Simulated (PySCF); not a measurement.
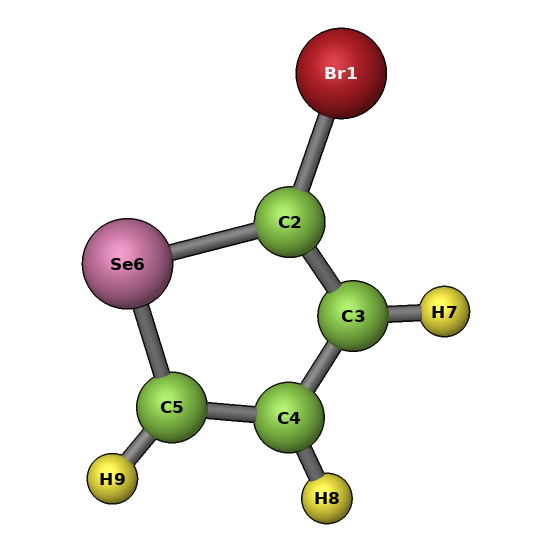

The questions are on Mulliken spin populations. The species has charge +1 and is a spin doublet. Computed geometry: GFN2-xTB optimisation. No frequency run is at hand to confirm it as a minimum. Level of theory: UKS B3LYP, def2-TZVP-core on Br Se, pcH-1 on C H, non-relativistic (PySCF 2.14.0).

Give the Mulliken spin populations atom by atom.

```csv
atom,value (e)
Br1,0.20
C2,0.37
C3,−0.03
C4,0.16
C5,0.32
Se6,0.01
H7,0.00
H8,−0.01
H9,−0.01
```

Mulliken values depend strongly on the basis set. The geometry is semi-empirical. Around Br, Se such bond lengths and angles can be off by a tenth of an ångström or more and by several degrees, and values that hang on the shape move with them.

Time and hardware: the PySCF run behind this (9 atoms in its input) took 6.1 min of wall time on one thread of Intel Xeon at 2.7 GHz, with a peak memory of 1.6 GiB. The host was shared with other jobs, which can slow a run.
